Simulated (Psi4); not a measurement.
**Single-point calculation of CH6SbSi**

- system: CH6SbSi, multiplicity 2, SMILES [CH3][Sb][SiH3]
- method: PBE/def2-TZVP, UKS, core potentials def2 (Psi4 1.11)

The geometry comes from this level: PBE0-D4/def2-TZVP.

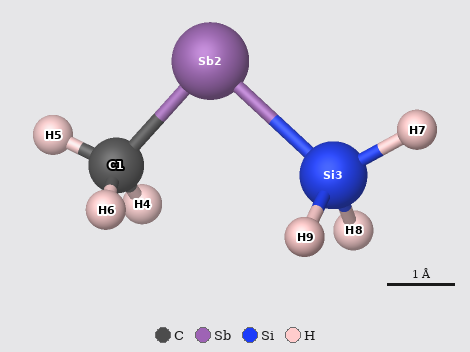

Fig. 1: The structure as given in the input (ball-and-stick view, seen at a tilt; atoms are numbered from 1 in the order of the input). Sticks mark near contacts.

### Input file (job.py)
```python
import psi4

psi4.set_memory(1600000000)
psi4.set_num_threads(1)
psi4.core.set_output_file('psi4.out', False)

m = psi4.geometry("""
0 2
C     -0.835300     1.071300    -1.062800
Sb     1.282800     0.631200    -0.888400
Si     0.872400    -1.041300     1.012200
H     -1.383500     0.161800    -1.310500
H     -0.980100     1.808900    -1.851100
H     -1.210600     1.468800    -0.119300
H      2.151900    -1.642700     1.474500
H     -0.029500    -2.137500     0.558000
H      0.220400    -0.366700     2.170300
units angstrom
symmetry c1
""")

psi4.set_options(dict(basis='def2-TZVP', reference='uks', scf_type='df', guess='huckel'))

e_tot, wfn = psi4.energy('PBE', molecule=m, return_wfn=True)
print(f'PBE energy: {e_tot:.10f} Eh')
```

Hardware: 1 thread of Intel Xeon (Sapphire Rapids), 16 GiB of memory available, shared host.

Run as:
```bash
python job.py
```

### Output
```
=> Loading Basis Set <=

    Name: DEF2-TZVP
    Role: ORBITAL
    Keyword: BASIS

    !!!  WARNING: ECP capability is in beta. Please check occupations closely.  !!!

         ---------------------------------------------------------
                                   SCF
                              UKS Reference
                        1 Threads,   1525 MiB Core
         ---------------------------------------------------------

  ==> Geometry <==

    Molecular point group: c1
    Full point group: C1

    Geometry (in Angstrom), charge = 0, multiplicity = 2:

       Center              X                  Y                   Z               Mass
    ------------   -----------------  -----------------  -----------------  -----------------
         C           -1.843148645600     0.715907928390    -0.518149868329    12.000000000000
         SB           0.274951354400     0.275807928390    -0.343749868329   120.903812000000
         SI          -0.135448645600    -1.396692071610     1.556850131671    27.976926534650
         H           -2.391348645600    -0.193592071610    -0.765849868329     1.007825032230
         H           -1.987948645600     1.453507928390    -1.306449868329     1.007825032230
         H           -2.218448645600     1.113407928390     0.425350131671     1.007825032230
         H            1.144051354400    -1.998092071610     2.019150131671     1.007825032230
         H           -1.037348645600    -2.492892071610     1.102650131671     1.007825032230
         H           -0.787448645600    -0.722092071610     2.714950131671     1.007825032230

  Running in c1 symmetry.

  Rotational constants: A =      0.23007  B =      0.09156  C =      0.06787 [cm^-1]
  Rotational constants: A =   6897.46130  B =   2744.78560  C =   2034.79318 [MHz]
  Nuclear repulsion =  171.896025707469306

  Charge       = 0
  Multiplicity = 2
  Electrons    = 49
  Nalpha       = 25
  Nbeta        = 24

  ==> Algorithm <==

  SCF Algorithm Type is DF.
  DIIS enabled.
  MOM disabled.
  Fractional occupation disabled.
  Guess Type is HUCKEL.
  Energy threshold   = 1.00e-06
  Density threshold  = 1.00e-06
  Integral threshold = 1.00e-12

  ==> Primary Basis <==

  Basis Set: DEF2-TZVP
    Blend: DEF2-TZVP
    Number of shells: 64
    Number of basis functions: 154
    Number of Cartesian functions: 173
    Spherical Harmonics?: true
    Max angular momentum: 3

  Core potential: DEF2-TZVP
    Number of shells: 4
    Number of ECP primitives: 18
    Number of ECP core electrons: 28
    Max angular momentum: 3

  ==> DFT Potential <==

   => LibXC <=

    Version 7.1.2

   => Composite Functional: PBE <=

    PBE GGA Exchange-Correlation Functional

    Deriv               =              1
    GGA                 =           TRUE
    Meta                =          FALSE

    Exchange Hybrid     =          FALSE
    MP2 Hybrid          =          FALSE

   => Exchange Functionals <=

    1.0000     XC_GGA_X_PBE

   => Correlation Functionals <=

    1.0000     XC_GGA_C_PBE

   => LibXC Density Thresholds  <==

    XC_GGA_C_PBE:  1.00E-12
    XC_GGA_X_PBE:  1.00E-15

   => Molecular Quadrature <=

    Radial Scheme          =       TREUTLER
    Pruning Scheme         =           NONE
    Nuclear Scheme         =       TREUTLER

    Blocking Scheme        =         OCTREE
    BS radius alpha        =              1
    Pruning alpha          =              1
    Radial Points          =             75
    Spherical Points       =            302
    Total Points           =         194509
    Total Blocks           =           1483
    Max Points             =            256
    Max Functions          =            150
    Weights Tolerance      =       1.00E-15

   => Loading Basis Set <=

    Name: (DEF2-TZVP AUX)
    Role: JKFIT
    Keyword: DF_BASIS_SCF

  ==> Integral Setup <==

  DFHelper Memory: AOs need 0.099 GiB; user supplied 0.468 GiB.
  SCF_SUBTYPE=INCORE selected. In-core MEM_DF algorithm will be used.
  Using in-core AOs.

  ==> MemDFJK: Density-Fitted J/K Matrices <==

    J tasked:                   Yes
    K tasked:                    No
    wK tasked:                   No
    Memory [MiB]:               479
    Algorithm:                 Core
    Schwarz Cutoff:           1E-12
    Mask sparsity (%):       2.8673
    Fitting Condition:        1E-10

   => Auxiliary Basis Set <=

  Basis Set: (DEF2-TZVP AUX)
    Blend: DEF2-UNIVERSAL-JKFIT
    Number of shells: 145
    Number of basis functions: 529
    Number of Cartesian functions: 673
    Spherical Harmonics?: true
    Max angular momentum: 5

  Cached 100.0% of DFT collocation blocks in 0.649 [GiB].

  Minimum eigenvalue in the overlap matrix is 1.1912969790E-03.
  Reciprocal condition number of the overlap matrix is 1.7124530663E-04.
    Using symmetric orthogonalization.

  ==> Pre-Iterations <==

   -------------------------------------------------------
    Irrep   Nso     Nmo     Nalpha   Nbeta   Ndocc  Nsocc
   -------------------------------------------------------
     A        154     154      25      24      24       1
   -------------------------------------------------------
    Total     154     154      25      24      24       1
   -------------------------------------------------------

  ==> Iterations <==

                           Total Energy        Delta E     RMS |[F,P]|

   @DF-UKS iter   1:  -570.16450630863130   -5.70165e+02   1.17251e-02 DIIS/ADIIS
   @DF-UKS iter   2:  -569.69147821696697    4.73028e-01   1.04920e-02 DIIS/ADIIS
   @DF-UKS iter   3:  -570.84130000198491   -1.14982e+00   5.48342e-03 DIIS/ADIIS
   @DF-UKS iter   4:  -571.22541186699686   -3.84112e-01   1.37156e-03 DIIS/ADIIS
   @DF-UKS iter   5:  -571.23950899399847   -1.40971e-02   7.01363e-04 DIIS/ADIIS
   @DF-UKS iter   6:  -571.24513912686484   -5.63013e-03   3.14877e-04 DIIS/ADIIS
   @DF-UKS iter   7:  -571.24626992393189   -1.13080e-03   2.95503e-05 DIIS
   @DF-UKS iter   8:  -571.24628180936872   -1.18854e-05   1.13365e-05 DIIS
   @DF-UKS iter   9:  -571.24628414265521   -2.33329e-06   2.85595e-06 DIIS
   @DF-UKS iter  10:  -571.24628428567064   -1.43015e-07   8.61894e-07 DIIS
  Energy and wave function converged.

  ==> Post-Iterations <==

   Electrons on quadrature grid:
      Nalpha   =   25.0000277269 ; deviation = 2.773e-05
      Nbeta    =   24.0000278717 ; deviation = 2.787e-05
      Ntotal   =   49.0000555985 ; deviation = 5.560e-05

   @Spin Contamination Metric:   3.299229618E-03
   @S^2 Expected:                7.500000000E-01
   @S^2 Observed:                7.532992296E-01
   @S   Expected:                5.000000000E-01
   @S   Observed:                5.000000000E-01

    Orbital Energies [Eh]
    ---------------------

    Alpha Occupied:

       1A    -65.395645     2A     -9.887657     3A     -5.489674
       4A     -5.044583     5A     -3.760106     6A     -3.756746
       7A     -3.753807     8A     -3.454776     9A     -3.453937
      10A     -3.453907    11A     -1.200092    12A     -1.199287
      13A     -1.196734    14A     -1.194905    15A     -1.193430
      16A     -0.637875    17A     -0.509562    18A     -0.448392
      19A     -0.370616    20A     -0.370175    21A     -0.311696
      22A     -0.310677    23A     -0.265156    24A     -0.228484
      25A     -0.182700

    Alpha Virtual:

      26A     -0.044645    27A     -0.019750    28A      0.010802
      29A      0.014190    30A      0.016326    31A      0.060915
      32A      0.072338    33A      0.079409    34A      0.093796
      35A      0.102579    36A      0.112797    37A      0.136233
      38A      0.145115    39A      0.148098    40A      0.156858
      41A      0.159555    42A      0.174196    43A      0.174582
      44A      0.238928    45A      0.250469    46A      0.254381
      47A      0.286771    48A      0.288653    49A      0.308695
      50A      0.317936    51A      0.331002    52A      0.374564
      53A      0.385723    54A      0.403428    55A      0.418537
      56A      0.420075    57A      0.456516    58A      0.513846
      59A      0.518044    60A      0.518405    61A      0.587270
      62A      0.591183    63A      0.655128    64A      0.687292
      65A      0.701185    66A      0.719286    67A      0.726292
      68A      0.743750    69A      0.763743    70A      0.838616
      71A      0.892130    72A      0.901058    73A      0.910947
      74A      0.929741    75A      0.933822    76A      0.946376
      77A      0.977092    78A      0.981523    79A      1.000135
      80A      1.009351    81A      1.020314    82A      1.022018
      83A      1.058496    84A      1.081286    85A      1.132614
      86A      1.178236    87A      1.187943    88A      1.200871
      89A      1.207506    90A      1.233175    91A      1.294720
      92A      1.307143    93A      1.313811    94A      1.330125
      95A      1.341320    96A      1.432641    97A      1.454508
      98A      1.474194    99A      1.514851   100A      1.741439
     101A      1.793327   102A      1.797666   103A      1.810556
     104A      1.821632   105A      1.840432   106A      1.892343
     107A      1.894360   108A      1.904613   109A      1.943001
     110A      1.976823   111A      2.048658   112A      2.097623
     113A      2.188289   114A      2.241757   115A      2.243307
     116A      2.267988   117A      2.272699   118A      2.292195
     119A      2.346515   120A      2.403283   121A      2.411425
     122A      2.416310   123A      2.467163   124A      2.495644
     125A      2.497788   126A      2.532380   127A      2.555198
     128A      2.637672   129A      2.752828   130A      2.767615
     131A      2.776482   132A      3.000049   133A      3.008045
     134A      3.029249   135A      3.146198   136A      3.167397
     137A      3.256694   138A      3.367315   139A      3.427243
     140A      3.440569   141A      3.693891   142A      4.113215
     143A      4.138732   144A      4.310414   145A      6.025533
     146A      6.044261   147A      6.232099   148A     10.313095
     149A     21.885430   150A     38.990427   151A     39.094847
     152A     39.167994   153A     39.954098   154A    112.810448

    Beta Occupied:

       1A    -65.395784     2A     -9.887867     3A     -5.488135
       4A     -5.044719     5A     -3.756411     6A     -3.756157
       7A     -3.753260     8A     -3.455053     9A     -3.454060
      10A     -3.454037    11A     -1.194929    12A     -1.194467
      13A     -1.194172    14A     -1.192042    15A     -1.191860
      16A     -0.635912    17A     -0.501539    18A     -0.438101
      19A     -0.369761    20A     -0.367763    21A     -0.310902
      22A     -0.308308    23A     -0.260856    24A     -0.220851

    Beta Virtual:

      25A     -0.138764    26A     -0.038828    27A     -0.012561
      28A      0.015685    29A      0.018164    30A      0.019612
      31A      0.062470    32A      0.076595    33A      0.080667
      34A      0.111187    35A      0.112866    36A      0.117246
      37A      0.142007    38A      0.151983    39A      0.155355
      40A      0.158419    41A      0.170982    42A      0.183987
      43A      0.186596    44A      0.250074    45A      0.258936
      46A      0.266376    47A      0.288187    48A      0.295520
      49A      0.311608    50A      0.333615    51A      0.336799
      52A      0.379524    53A      0.389741    54A      0.414681
      55A      0.420698    56A      0.423129    57A      0.461335
      58A      0.519797    59A      0.522335    60A      0.524459
      61A      0.590573    62A      0.607047    63A      0.661809
      64A      0.699174    65A      0.725108    66A      0.739635
      67A      0.744779    68A      0.755667    69A      0.794026
      70A      0.839941    71A      0.894578    72A      0.911048
      73A      0.913896    74A      0.933257    75A      0.939375
      76A      0.953972    77A      0.983254    78A      0.986438
      79A      1.006830    80A      1.010895    81A      1.022799
      82A      1.031422    83A      1.060735    84A      1.092888
      85A      1.143719    86A      1.183752    87A      1.208126
      88A      1.209482    89A      1.227671    90A      1.242439
      91A      1.302389    92A      1.310401    93A      1.318140
      94A      1.336740    95A      1.342535    96A      1.432981
      97A      1.456433    98A      1.476098    99A      1.515874
     100A      1.744505   101A      1.795146   102A      1.800296
     103A      1.812887   104A      1.824393   105A      1.843409
     106A      1.894469   107A      1.897319   108A      1.905592
     109A      1.944371   110A      1.978032   111A      2.051364
     112A      2.098756   113A      2.190171   114A      2.244951
     115A      2.245354   116A      2.270828   117A      2.275139
     118A      2.293812   119A      2.358576   120A      2.414884
     121A      2.423290   122A      2.429310   123A      2.478709
     124A      2.498034   125A      2.499054   126A      2.536229
     127A      2.558020   128A      2.641331   129A      2.755587
     130A      2.768261   131A      2.777139   132A      3.000439
     133A      3.007583   134A      3.029890   135A      3.147827
     136A      3.167075   137A      3.256885   138A      3.369066
     139A      3.427746   140A      3.440021   141A      3.699505
     142A      4.114641   143A      4.139334   144A      4.310701
     145A      6.025570   146A      6.044001   147A      6.231915
     148A     10.313129   149A     21.885270   150A     38.995606
     151A     39.095408   152A     39.168515   153A     39.956440
     154A    112.810785

    Final Occupation by Irrep:
              A
    DOCC [    24 ]
    SOCC [     1 ]
    NA   [    25 ]
    NB   [    24 ]

  @DF-UKS Final Energy:  -571.24628428567064

   => Energetics <=

    Nuclear Repulsion Energy =            171.8960257074693061
    One-Electron Energy =               -1218.7590876119616041
    Two-Electron Energy =                 523.3263953711095837
    DFT Exchange-Correlation Energy =     -47.7096177522879614
    Empirical Dispersion Energy =           0.0000000000000000
    VV10 Nonlocal Energy =                  0.0000000000000000
    Total Energy =                       -571.2462842856706402

  UHF NO Occupations:
  HONO-2 :   23  A 1.9994979
  HONO-1 :   24  A 1.9992364
  HONO-0 :   25  A 1.0000000
  LUNO+0 :   26  A 0.0007636
  LUNO+1 :   27  A 0.0005021
  LUNO+2 :   28  A 0.0002990
  LUNO+3 :   29  A 0.0000392

Computation Completed

Properties will be evaluated at   0.000000,   0.000000,   0.000000 [a0]

Properties computed using the SCF density matrix

 Multipole Moments:

 ------------------------------------------------------------------------------------
     Multipole            Electronic (a.u.)      Nuclear  (a.u.)        Total (a.u.)
 ------------------------------------------------------------------------------------

 L = 1.  Multiply by 2.5417464519 to convert [e a0] to [Debye]
 Dipole X            :         26.0323594          -26.2856815           -0.2533221
 Dipole Y            :         22.3900590          -22.2126185            0.1774405
 Dipole Z            :        -28.4484439           28.2902516           -0.1581922
 Magnitude           :                                                    0.3473931

 ------------------------------------------------------------------------------------

	total time  =         13 seconds =       0.22 minutes
```

### Standard output
```
PBE energy: -571.2462842857 Eh
```

### Results in brief

- outcome: converged
- total energy: −571.246284 hartree
- basis functions: 154
- ⟨S²⟩: 0.753
- dipole moment: 0.88 D
- wall time: 14 s
- peak memory: 0.98 GiB
